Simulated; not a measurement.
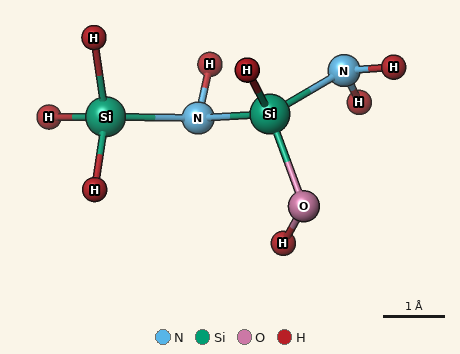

This is the input geometry for a relaxation of Si2N2H8O (coarse preliminary run). A ball-and-stick model, seen at a tilt.

The start comes from a force field.

Computed with RKS PBE-D4/def2-SVP.

Input
```yaml
crystal:
  periodic: [false, false, false]
  atoms:
    - {symbol: N, position_ang: [-1.341200, 0.042800, 1.605800]}
    - {symbol: Si, position_ang: [-0.811500, -0.320700, 0.076300]}
    - {symbol: O, position_ang: [-0.703900, -1.942900, 0.121100]}
    - {symbol: N, position_ang: [0.806300, 0.295700, 0.249700]}
    - {symbol: Si, position_ang: [1.342600, 0.742300, -1.274200]}
    - {symbol: H, position_ang: [-0.815000, -0.384200, 2.273200]}
    - {symbol: H, position_ang: [-2.287600, -0.321700, 1.691900]}
    - {symbol: H, position_ang: [-1.628600, 0.245900, -0.987900]}
    - {symbol: H, position_ang: [0.230000, -2.232900, 0.379500]}
    - {symbol: H, position_ang: [0.647900, 1.119500, 0.849900]}
    - {symbol: H, position_ang: [1.424600, -0.430100, -2.125600]}
    - {symbol: H, position_ang: [2.712300, 1.304600, -1.001200]}
    - {symbol: H, position_ang: [0.444600, 1.846900, -1.843600]}
basis:
  gaussian: {orbitals: def2-SVP}
hamiltonian: {xc: pbe, dispersion: d4}
relax: {f_tol: 0.03, max_steps: 200}
```

Run as
```bash
dft run in.yaml --threads 4 --pin off --events-out ev --progress --plain --max-ram 10444MiB
```

> Where does the relaxation end?

The largest move after the best rigid fit is that of H13, 1.01 Å. Largest moves by element: H 1.01 Å, N 0.69 Å, O 0.57 Å, Si 0.24 Å. Some distances before and after: Si2–Si5 2.756 → 3.181 Å, N4–Si5 1.676 → 1.753 Å, N1–Si2 1.659 → 1.735 Å, N1–H6 0.951 → 1.023 Å. Among the angles between lasting bonds that change: Si2–N4–Si5 107.5° → 130.3°, N1–Si2–O3 102.4° → 120.0°, O3–Si2–H8 116.4° → 102.4°. Among other motions, groups turn about Si2–O3 by about 30°. The energy falls by 142.8 kJ/mol in 11 geometry steps. Largest force component: 4.1 eV/Å at the start, 0.025 eV/Å at the end.

Final geometry:

```xyz
13

N    -1.3972   -0.1802    1.8887
Si   -1.0191   -0.3327    0.2025
O    -0.6048   -1.8344   -0.4335
N     0.3522    0.7345   -0.0284
Si    1.5647    0.7634   -1.2947
H    -0.6806   -0.3493    2.5991
H    -2.3124   -0.4979    2.2171
H    -2.2860   -0.0117   -0.5274
H     0.2722   -2.1622   -0.1658
H     0.3145    1.5670    0.5714
H     1.6291   -0.6119   -1.8961
H     2.9088    1.1298   -0.7162
H     1.2791    1.7507   -2.4019
```

After the run, drawn alike:

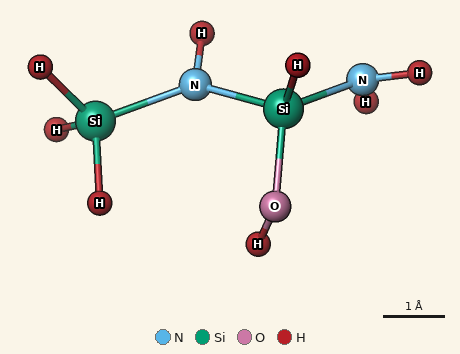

Time and hardware: the run behind this (13 atoms in its input) took 16 s (wall time) on 4 threads of AMD EPYC 7B13. The host was shared with other jobs. The program was a development build.
